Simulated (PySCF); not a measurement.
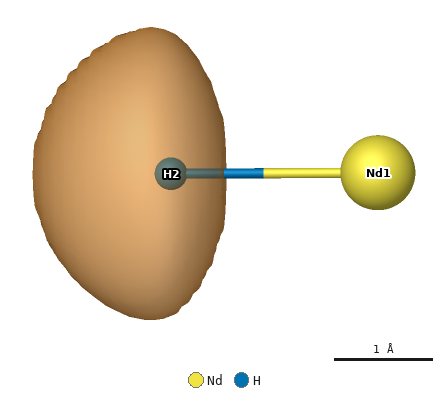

Figure. NdH (sextet). Isosurface of the ELF at 0.9 (orange), seen from one side. Core shells and regions of very low density are left out.

The calculation used PySCF, PBE0/x2c-TZVPPall, spin-free X2C-1e, Gaussian nucleus, at a bond length of 2.127 Å.

```xyz
2

Nd    0.0000    0.0000   -0.0150
H     0.0000    0.0000    2.1120
```

### What do the ELF domains correspond to?

The surface consists of one region around a hydrogen nucleus.

Values along some short contacts:
Nd–H (2.13 Å): the ELF climbs to about 1 towards the hydrogen.
